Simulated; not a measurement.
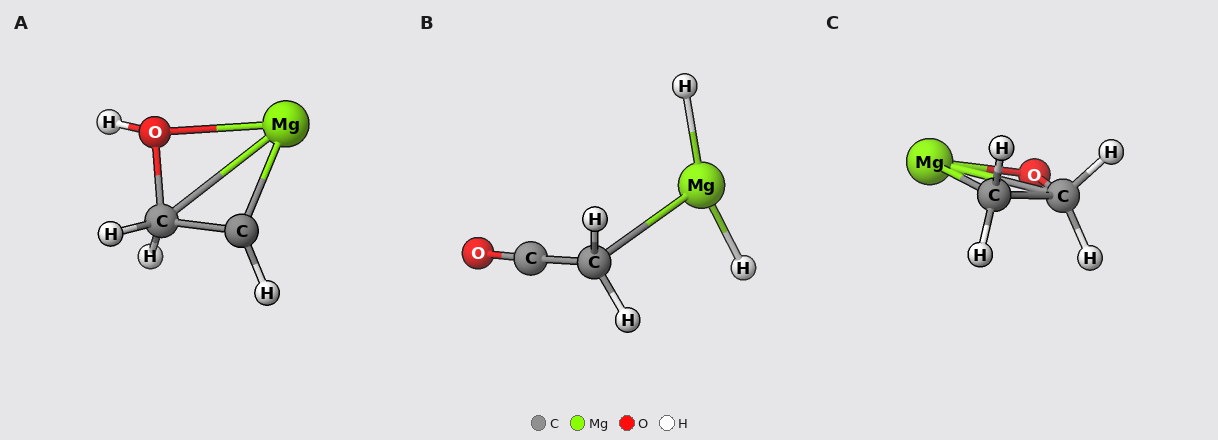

3 stationary structures of one formula. Geometries: PBE0-D4/def2-TZVP. Electronic energies: PBE0-D4/def2-TZVPP, without zero-point energy. No frequency run is at hand to confirm each as a minimum. Each is one conformer, not always the lowest.

Rank them by energy, lowest first.

Answer. C is lowest (Cs); B lies 26.1 kcal/mol above it (Cs), A lies 53.1 kcal/mol above it (C1).

Run times: 3 timed runs behind this (PBE0-D4/def2-TZVPP; inputs of 8 atoms) needed 2.6 to 3.4 s of wall time each, on 2 threads of Arm Neoverse V1. The hosts were shared, and the program was a development build.
